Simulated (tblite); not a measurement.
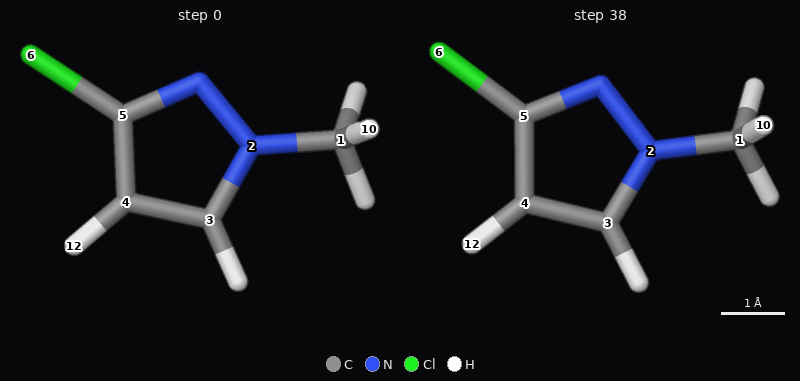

The structure of C$_{4}$H$_{5}$ClN$_{2}$ before (left) and after (right) a relaxation, at one scale.

The picture is a stick view, seen face on.

These are results of GFN2-xTB geometry optimisation, gas phase (tblite), not measurements. 

**Describe what moved and what it gained.**

The energy falls by 4.15 kcal/mol in 38 geometry steps. The largest move after the best rigid fit is that of the Cl atom, 0.15 Å. Largest moves by element: Cl 0.15 Å, H 0.11 Å, N 0.10 Å, C 0.07 Å. Among the contacts that change: C–Cl 1.767 → 1.700 Å, C–C 1.381 → 1.403 Å, C–H 1.109 → 1.089 Å, C–N 1.340 → 1.321 Å. Among the angles between lasting bonds that change: H–C–H 114.4° → 108.5°, C–N–N 125.5° → 120.1°, N–C–H 126.5° → 121.8°. The run took 0.15 s on 1 thread of Arm Neoverse V2, on a shared host.
